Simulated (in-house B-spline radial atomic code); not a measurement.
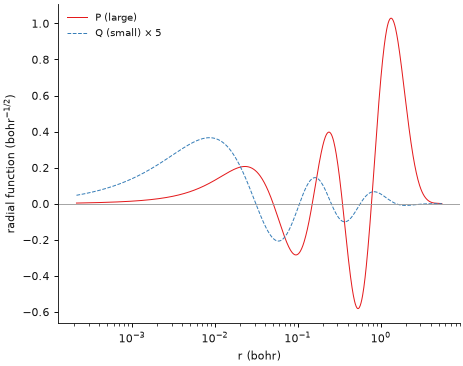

The Pu⁸⁺ ion; electrons: [Xe] 4f14 5d10 5f3 6s2 6p3 (open shells shared over both j by 2j + 1). Theory: Dirac-Coulomb AM05, spherical fractional occupations, Fermi nucleus, basis-set limit (computed with an in-house B-spline radial code).

The plot shows the large and small radial components of the 6p1/2 spinor.

Read the plot.

The spinor has κ = 1: the large component has l = 1 and 4 radial nodes (r = 0.0505, 0.149, 0.346 and 0.774 bohr), the small one has l = 0. The small component carries 0.033 % of the norm; ⟨r⟩ = 1.42 bohr and the eigenvalue is −127.1 eV.

Timing: the run behind this needed 2.6 s of wall time on one thread (processor not recorded).
